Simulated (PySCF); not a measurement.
**CH5AlO (SMILES [CH3][AlH][OH]), step by step**

Wanted: a saddle-point search (SPZ81/3-21G), then a single-point energy, then a single-point energy (CCSD(T)/aug-cc-pVDZ) of CH5AlO. 

The calculation is run with PySCF 2.14.0.

### Step 1. The structure to begin with

CH5AlO has 8 atoms, charge 0, and is taken as a singlet. SMILES: `[CH3][AlH][OH]`. The run starts from this shape.

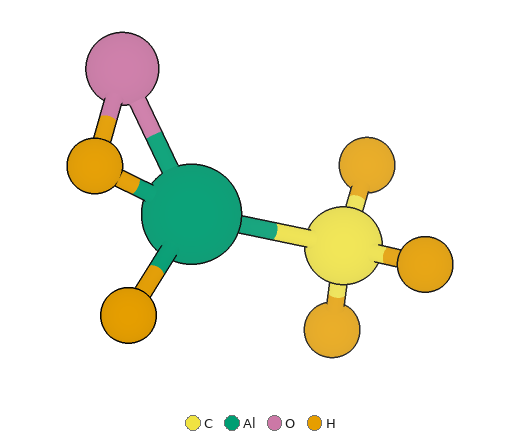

Viewed from a chosen angle; carbon yellow, aluminium teal, oxygen pink, hydrogen amber.

### Step 2. A transition-state search at SPZ81/3-21G (density fitting with cc-pvqz-jkfit) (run 1)

Contents of start.xyz:

```xyz
8
CH5AlO
C     -0.777900     0.982200    -0.070900
Al     0.579700    -0.394200    -0.239900
O      0.544600    -1.676400     0.876800
H     -0.325100     1.954500     0.149300
H     -1.491400     0.755400     0.724300
H     -1.335700     1.105000    -1.004800
H      1.716800    -0.394500    -1.350200
H      1.308243    -1.411188    -0.089695
```

Contents of run.py:

```python
from pyscf import gto, dft
from pyscf.geomopt.geometric_solver import kernel as optimise

mol = gto.Mole()
mol.atom = 'start.xyz'
mol.verbose = 3
mol.basis = '3-21g'
mol.spin = 0
mol.max_memory = 1860
mol.build()

mf = dft.RKS(mol)
mf.xc = 'lda,pz'
mf = mf.density_fit(auxbasis='cc-pvqz-jkfit')
converged, mol_eq = optimise(mf, maxsteps=60, transition=True, hessian=True)
print('converged:', converged)
print(mol_eq.tostring())

mf.reset(mol_eq)
mol = mol_eq
mf.kernel()
e_tot = mf.e_tot
print('E(%s) = %.9f' % ('SPZ81', e_tot))
```

Run with:

```
OMP_NUM_THREADS=1 python run.py
```

Output:

```text
converged SCF energy = -354.669705532016

maxiter                   60
transition                True
----------------------------------------------------------
 Transition state optimization requested.
Custom engine selected.
Requested bond order-based connectivity but it is not available in the current engine
Bonds will be generated from interatomic distances less than 1.20 times sum of covalent radii
24 internal coordinates being used (instead of 24 Cartesians)
Internal coordinate system (atoms numbered from 1):
Distance 1-2
Distance 1-4
Distance 1-5
Distance 1-6
Distance 2-3
Distance 2-7
Distance 2-8
Angle 2-1-4
Angle 2-1-5
Angle 2-1-6
Angle 4-1-5
Angle 4-1-6
Angle 5-1-6
Angle 3-2-7
Angle 7-2-8
LinearAngleX 1-2-8
LinearAngleY 1-2-8
Out-of-Plane 2-1-3-7
Out-of-Plane 2-1-3-8
Out-of-Plane 2-1-7-8
Out-of-Plane 2-3-8-7
Dihedral 4-1-2-3
Dihedral 4-1-2-7
Dihedral 5-1-2-3
Dihedral 5-1-2-7
Dihedral 6-1-2-3
Dihedral 6-1-2-7
Translation-X 1-8
Translation-Y 1-8
Translation-Z 1-8
Rotation-A 1-8
Rotation-B 1-8
Rotation-C 1-8
> ===== Optimization Info: ====
> Job type: Transition state optimization
> Maximum number of optimization cycles: 60
> Initial / maximum trust radius (Angstrom): 0.010 / 0.030
> Convergence Criteria:
> Will converge when all 5 criteria are reached:
>  |Delta-E| < 1.00e-06
>  RMS-Grad  < 3.00e-04
>  Max-Grad  < 4.50e-04
>  RMS-Disp  < 1.20e-03
>  Max-Disp  < 1.80e-03
> === End Optimization Info ===

Geometry optimization cycle 1
Cartesian coordinates (Angstrom)
 Atom        New coordinates             dX        dY        dZ
   C  -0.777900   0.982200  -0.070900    0.000000 -0.000000  0.000000
  Al   0.579700  -0.394200  -0.239900    0.000000  0.000000  0.000000
   O   0.544600  -1.676400   0.876800    0.000000  0.000000  0.000000
[... 4 lines of this table left out ...]
   H   1.308243  -1.411188  -0.089695    0.000000  0.000000  0.000000

WARN: Mole.unit (angstrom) is changed to Bohr

converged SCF energy = -354.669705531769
--------------- DFRKS_Scanner gradients ---------------
         x                y                z
0 C    -0.0072919842    -0.0006234682     0.0075088270
1 Al     0.1536760360    -0.2015643857     0.0208449209
2 O    -0.0454726074     0.0069452203     0.0383224145
[... 4 lines of this table left out ...]
7 H    -0.0951853147     0.1935091228    -0.0708525854
----------------------------------------------
cycle 1: E = -354.669705532  dE = -354.67  norm(grad) = 0.346923
>> Using Hessian data provided via params...
>> Initial Cartesian Hessian Eigenvalues
Hessian Eigenvalues:  -1.603e-01 -1.270e-01 -4.745e-03 -9.432e-04 -6.187e-04 -1.342e-04  6.349e-05
 1.007e-04  2.101e-03  5.685e-03  2.444e-02  3.558e-02    .....    7.852e-01  8.215e-01  1.143e+00

== Summary of harmonic free energy analysis ==
Note: Rotational symmetry is set to 1 regardless of true symmetry
3 Imaginary Frequencies (cm^-1): 1363.241i 1337.779i 322.168i
Note: Free energy does not include contribution from imaginary mode(s)

Free energy contributions calculated at @ 300.00 K:
Zero-point vibrational energy:                                   33.0689 kcal/mol
H   (Trans + Rot + Vib = Tot):   1.4904 +   0.8942 +   0.9704 =   3.3551 kcal/mol
S   (Trans + Rot + Vib = Tot):  38.2538 +  23.6076 +   4.8221 =  66.6835 cal/mol/K
TS  (Trans + Rot + Vib = Tot):  11.4761 +   7.0823 +   1.4466 =  20.0050 kcal/mol

Ground State Electronic Energy    : E0                        =  -354.66970553 au (   -222558.6004 kcal/mol)
Free Energy Correction (Harmonic) : ZPVE + [H-TS]_T,R,V       =     0.02616517 au (        16.4189 kcal/mol)
Gibbs Free Energy (Harmonic)      : E0 + ZPVE + [H-TS]_T,R,V  =  -354.64354036 au (   -222542.1815 kcal/mol)

Step    0 : Gradient = 1.227e-01/2.543e-01 (rms/max) Energy = -354.6697055318
Hessian Eigenvalues:  -2.252e-03 -4.577e-04 -3.800e-04 -8.848e-05 -5.474e-05  7.916e-04  1.222e-03
 8.914e-03  1.194e-02  3.750e-02  3.807e-02  4.274e-02    .....    3.581e-01  4.244e-01  8.656e-01

Geometry optimization cycle 2
Cartesian coordinates (Angstrom)
 Atom        New coordinates             dX        dY        dZ
   C  -0.779376   0.980655  -0.070942   -0.001476 -0.001545 -0.000042
  Al   0.572209  -0.402157  -0.236364   -0.007491 -0.007957  0.003536
   O   0.553682  -1.697523   0.864565    0.009082 -0.021123 -0.012235
[... 4 lines of this table left out ...]
   H   1.301007  -1.426390  -0.084120   -0.007236 -0.015202  0.005575
converged SCF energy = -354.675326247677
--------------- DFRKS_Scanner gradients ---------------
         x                y                z
0 C    -0.0069041543    -0.0000187912     0.0066266833
1 Al     0.1494366179    -0.1983045633     0.0214208807
2 O    -0.0436923447     0.0061144265     0.0371189725
[... 4 lines of this table left out ...]
7 H    -0.0932593793     0.1904946386    -0.0691936168
----------------------------------------------
cycle 2: E = -354.675326248  dE = -0.00562072  norm(grad) = 0.340204
Step    1 : Displace = 1.003e-02/2.093e-02 (rms/max) Trust = 1.000e-02 (=) Grad = 1.203e-01/2.492e-01 (rms/max) E (change) = -354.6753262477 (-5.621e-03) Quality = 0.999
Hessian Eigenvalues:  -9.084e-03 -4.573e-04 -3.798e-04 -8.841e-05 -5.463e-05  7.972e-04  1.222e-03
 8.916e-03  1.421e-02  3.751e-02  3.807e-02  4.274e-02    .....    3.581e-01  4.251e-01  8.998e-01

[... 8 lines left out ...]
converged SCF energy = -354.683108063551
[... 21 lines left out ...]
converged SCF energy = -354.69384417348
[... 21 lines left out ...]
converged SCF energy = -354.709274698411
[... 21 lines left out ...]
converged SCF energy = -354.727867883911
[... 21 lines left out ...]
converged SCF energy = -354.727978993684
[... 21 lines left out ...]
converged SCF energy = -354.731279245158
[... 21 lines left out ...]
converged SCF energy = -354.737447701324
[... 21 lines left out ...]
converged SCF energy = -354.722212618619
[... 21 lines left out ...]
converged SCF energy = -354.737028815768
[... 21 lines left out ...]
converged SCF energy = -354.755501094638
[... 21 lines left out ...]
converged SCF energy = -354.763646463286
[... 21 lines left out ...]
converged SCF energy = -354.774481252737
[... 21 lines left out ...]
converged SCF energy = -354.777964708133
[... 21 lines left out ...]
converged SCF energy = -354.784424769306
[... 21 lines left out ...]
converged SCF energy = -354.777437574948
[... 21 lines left out ...]
converged SCF energy = -354.774108500361
[... 21 lines left out ...]
converged SCF energy = -354.771684768151
[... 21 lines left out ...]
converged SCF energy = -354.770642419595
[... 21 lines left out ...]
converged SCF energy = -354.769661672882
[... 21 lines left out ...]
converged SCF energy = -354.769841105692
[... 21 lines left out ...]
converged SCF energy = -354.770435661
[... 21 lines left out ...]
converged SCF energy = -354.772059975047
[... 21 lines left out ...]
converged SCF energy = -354.7656861686
[... 21 lines left out ...]
converged SCF energy = -354.771937093677
[... 21 lines left out ...]
converged SCF energy = -354.779969978824
[... 21 lines left out ...]
converged SCF energy = -354.781530468122
[... 21 lines left out ...]
converged SCF energy = -354.782845728437
[... 21 lines left out ...]
converged SCF energy = -354.781815145219
[... 21 lines left out ...]
converged SCF energy = -354.782348268455
[... 21 lines left out ...]
converged SCF energy = -354.783248768928
[... 21 lines left out ...]
converged SCF energy = -354.778976397179
[... 21 lines left out ...]
converged SCF energy = -354.78334937914
[... 21 lines left out ...]
converged SCF energy = -354.787659795346
[... 21 lines left out ...]
converged SCF energy = -354.789655645437
[... 21 lines left out ...]
converged SCF energy = -354.798907359134
[... 21 lines left out ...]
converged SCF energy = -354.800107428358
[... 21 lines left out ...]
converged SCF energy = -354.797507487081
[... 21 lines left out ...]
converged SCF energy = -354.79463826504
[... 22 lines left out ...]
converged SCF energy = -354.796138205056
[... 21 lines left out ...]
converged SCF energy = -354.796842250874
[... 21 lines left out ...]
converged SCF energy = -354.798948973162
[... 21 lines left out ...]
converged SCF energy = -354.801166591812
[... 21 lines left out ...]
converged SCF energy = -354.80162041901
[... 21 lines left out ...]
converged SCF energy = -354.79937473045
[... 21 lines left out ...]
converged SCF energy = -354.799928493334
[... 21 lines left out ...]
converged SCF energy = -354.793748681237
[... 21 lines left out ...]
converged SCF energy = -354.797936755003
[... 21 lines left out ...]
converged SCF energy = -354.801091227872
[... 21 lines left out ...]
converged SCF energy = -354.804087775209
[... 21 lines left out ...]
converged SCF energy = -354.809705952316
[... 21 lines left out ...]
converged SCF energy = -354.814676143314
[... 21 lines left out ...]
converged SCF energy = -354.819435271317
[... 21 lines left out ...]
converged SCF energy = -354.820785709386
[... 21 lines left out ...]
converged SCF energy = -354.82262041261
[... 12 lines left out ...]

Geometry optimization cycle 57
Cartesian coordinates (Angstrom)
 Atom        New coordinates             dX        dY        dZ
   C  -0.828966   1.407611   0.129819   -0.000089  0.000741 -0.010345
  Al   0.755282   0.292831  -0.091381   -0.003203 -0.007322  0.008812
   O   1.146974  -1.012807   0.951071    0.027628 -0.011731 -0.006998
[... 4 lines of this table left out ...]
   H   2.138543  -0.976959   1.050262   -0.019588 -0.008253  0.001664
converged SCF energy = -354.823581390884
--------------- DFRKS_Scanner gradients ---------------
         x                y                z
0 C     0.0014561223     0.0013652499     0.0000766875
1 Al     0.0063513863    -0.0087717230     0.0151979276
2 O    -0.0003428742    -0.0026498969    -0.0091188883
[... 4 lines of this table left out ...]
7 H    -0.0080098811     0.0138198177    -0.0053938153
----------------------------------------------
cycle 57: E = -354.823581391  dE = -0.000960978  norm(grad) = 0.0272629
Step   56 : Displace = 1.560e-02/3.412e-02 (rms/max) Trust = 1.500e-02 (-) Grad = 9.639e-03/1.866e-02 (rms/max) E (change) = -354.8235813909 (-9.610e-04) Quality = 0.752
Hessian Eigenvalues:  -9.168e-01 -8.222e-03 -1.683e-05  6.106e-05  8.514e-04  1.532e-03  7.999e-03
 2.532e-02  2.666e-02  3.832e-02  4.174e-02  8.314e-02    .....    3.588e-01  4.669e-01  8.010e+00

Geometry optimization cycle 58
Cartesian coordinates (Angstrom)
 Atom        New coordinates             dX        dY        dZ
   C  -0.818740   1.389467   0.016432    0.010226 -0.018144 -0.113387
  Al   0.762622   0.259818  -0.142835    0.007340 -0.033013 -0.051454
   O   1.099253  -1.000184   0.967332   -0.047721  0.012623  0.016261
[... 4 lines of this table left out ...]
   H   2.102196  -1.037345   1.064216   -0.036346 -0.060386  0.013955
converged SCF energy = -354.82507318989
--------------- DFRKS_Scanner gradients ---------------
         x                y                z
0 C     0.0014061204     0.0010552171     0.0007395175
1 Al     0.0050846692    -0.0098673593     0.0147371781
2 O    -0.0105451178    -0.0004305037    -0.0102139769
[... 4 lines of this table left out ...]
7 H     0.0029522299     0.0123111769    -0.0045382900
----------------------------------------------
cycle 58: E = -354.82507319  dE = -0.0014918  norm(grad) = 0.0274625
Step   57 : Displace = 1.994e-02/3.754e-02 (rms/max) Trust = 2.121e-02 (+) Grad = 9.709e-03/1.845e-02 (rms/max) E (change) = -354.8250731899 (-1.492e-03) Quality = 0.702
Hessian Eigenvalues:  -8.999e-01 -5.877e-05  5.955e-05  8.141e-04  1.442e-03  2.116e-03  8.490e-03
 2.571e-02  2.866e-02  3.838e-02  4.174e-02  8.288e-02    .....    3.588e-01  4.672e-01  8.042e+00

Geometry optimization cycle 59
Cartesian coordinates (Angstrom)
 Atom        New coordinates             dX        dY        dZ
   C  -0.794862   1.359767  -0.147708    0.023878 -0.029700 -0.164140
  Al   0.782925   0.215274  -0.207450    0.020302 -0.044544 -0.064615
   O   1.037820  -1.002911   0.972560   -0.061433 -0.002727  0.005228
[... 4 lines of this table left out ...]
   H   2.014668  -1.088113   1.146048   -0.087528 -0.050768  0.081831
converged SCF energy = -354.826453306103
--------------- DFRKS_Scanner gradients ---------------
         x                y                z
0 C     0.0012255547     0.0010089378     0.0008556447
1 Al     0.0040855923    -0.0077141145     0.0121788849
2 O    -0.0014262487    -0.0027008416    -0.0069763589
[... 4 lines of this table left out ...]
7 H    -0.0047874558     0.0119459119    -0.0057005166
----------------------------------------------
cycle 59: E = -354.826453306  dE = -0.00138012  norm(grad) = 0.0221779
Step   58 : Displace = 2.154e-02/4.188e-02 (rms/max) Trust = 2.121e-02 (=) Grad = 7.841e-03/1.498e-02 (rms/max) E (change) = -354.8264533061 (-1.380e-03) Quality = 0.824
Hessian Eigenvalues:  -8.840e-01 -6.428e-06  4.090e-05  8.329e-04  1.024e-03  1.613e-03  8.323e-03
 2.574e-02  2.906e-02  3.838e-02  4.174e-02  8.319e-02    .....    3.588e-01  4.673e-01  8.042e+00

Geometry optimization cycle 60
Cartesian coordinates (Angstrom)
 Atom        New coordinates             dX        dY        dZ
   C  -0.738547   1.298327  -0.479283    0.056316 -0.061440 -0.331575
  Al   0.810730   0.121248  -0.332066    0.027805 -0.094027 -0.124616
   O   0.910728  -1.012636   0.946081   -0.127092 -0.009725 -0.026479
[... 4 lines of this table left out ...]
   H   1.866089  -1.209064   1.221036   -0.148579 -0.120951  0.074988
converged SCF energy = -354.828265993773
--------------- DFRKS_Scanner gradients ---------------
         x                y                z
0 C     0.0009871792     0.0013580011     0.0007491599
1 Al     0.0015278918    -0.0079007653     0.0112823767
2 O    -0.0147923287     0.0021167956    -0.0117022100
[... 4 lines of this table left out ...]
7 H     0.0117465908     0.0063997019    -0.0007660872
----------------------------------------------
cycle 60: E = -354.828265994  dE = -0.00181269  norm(grad) = 0.0272057
Step   59 : Displace = 2.882e-02/6.384e-02 (rms/max) Trust = 3.000e-02 (+) Grad = 9.619e-03/1.898e-02 (rms/max) E (change) = -354.8282659938 (-1.813e-03) Quality = 0.766
Hessian Eigenvalues:  -8.822e-01 -5.419e-04 -2.949e-06  1.510e-04  8.645e-04  1.561e-03  8.325e-03
 2.576e-02  3.037e-02  3.840e-02  4.174e-02  8.354e-02    .....    3.588e-01  4.675e-01  8.048e+00

Geometry optimization cycle 61
Cartesian coordinates (Angstrom)
 Atom        New coordinates             dX        dY        dZ
   C  -0.697860   1.266017  -0.611875    0.040687 -0.032310 -0.132592
  Al   0.842550   0.089274  -0.382124    0.031820 -0.031974 -0.050058
   O   0.860224  -1.027110   0.924632   -0.050505 -0.014474 -0.021449
[... 4 lines of this table left out ...]
   H   1.739123  -1.216966   1.310270   -0.126966 -0.007902  0.089234
converged SCF energy = -354.828742248587
--------------- DFRKS_Scanner gradients ---------------
         x                y                z
0 C     0.0007282289     0.0010744989     0.0008439535
1 Al     0.0019094245    -0.0029644718     0.0066069613
2 O     0.0108091383    -0.0083521017     0.0023701486
[... 4 lines of this table left out ...]
7 H    -0.0135870296     0.0119714783    -0.0099428562
----------------------------------------------
cycle 61: E = -354.828742249  dE = -0.000476255  norm(grad) = 0.0260902
Step   60 : Displace = 3.214e-02/6.796e-02 (rms/max) Trust = 3.000e-02 (=) Grad = 9.224e-03/2.066e-02 (rms/max) E (change) = -354.8287422486 (-4.763e-04) Quality = 0.370
Hessian Eigenvalues:  -8.822e-01 -5.419e-04 -2.949e-06  1.510e-04  8.645e-04  1.561e-03  8.325e-03
 2.576e-02  3.037e-02  3.840e-02  4.174e-02  8.354e-02    .....    3.588e-01  4.675e-01  8.048e+00
Maximum iterations reached (60); increase --maxiter for more
Geometry optimization failed to converge in 60 iterations
converged: False
C          -0.69786001        1.26601741       -0.61187547
Al          0.84254979        0.08927385       -0.38212353
O           0.86022358       -1.02710951        0.92463247
[... 4 lines of this table left out ...]
H           1.73912301       -1.21696570        1.31027034
converged SCF energy = -354.828742248592
E(SPZ81) = -354.828742249
```

Wall time 4.7 min (1 thread of Intel Xeon at 2.50GHz (Skylake/Cascade Lake), shared host); peak memory 0.4 GiB.

The run stopped without converging.

### Step 3. A single-point energy at SPZ81/3-21G (density fitting with cc-pvqz-jkfit) (run 4)

Contents of geometry.xyz:

```xyz
8
CH5AlO
C     -0.777900     0.982200    -0.070900
Al     0.579700    -0.394200    -0.239900
O      0.544600    -1.676400     0.876800
H     -0.325100     1.954500     0.149300
H     -1.491400     0.755400     0.724300
H     -1.335700     1.105000    -1.004800
H      1.716800    -0.394500    -1.350200
H      1.181200    -2.389100     0.859500
```

Contents of input.py:

```python
# [CH3][AlH][OH]
from pyscf import gto, dft

mol = gto.M(
    atom='geometry.xyz',
    spin=0,
    verbose=3,
    max_memory=1860,
    basis='3-21g',
)

mf = dft.RKS(mol)
mf.xc = 'lda,pz'
mf = mf.density_fit(auxbasis='cc-pvqz-jkfit')
mf.kernel()

e_final = mf.e_tot
print(f'total energy: {e_final:.8f} hartree')
```

Run with:

```
OMP_NUM_THREADS=1 python input.py
```

Output:

```text
converged SCF energy = -354.830115156613
total energy: -354.83011516 hartree
```

Wall time 5.1 s (1 thread of Intel Xeon at 2.50GHz (Skylake/Cascade Lake), shared host); peak memory 0.16 GiB.

(Part 1 of 2 ends here.)
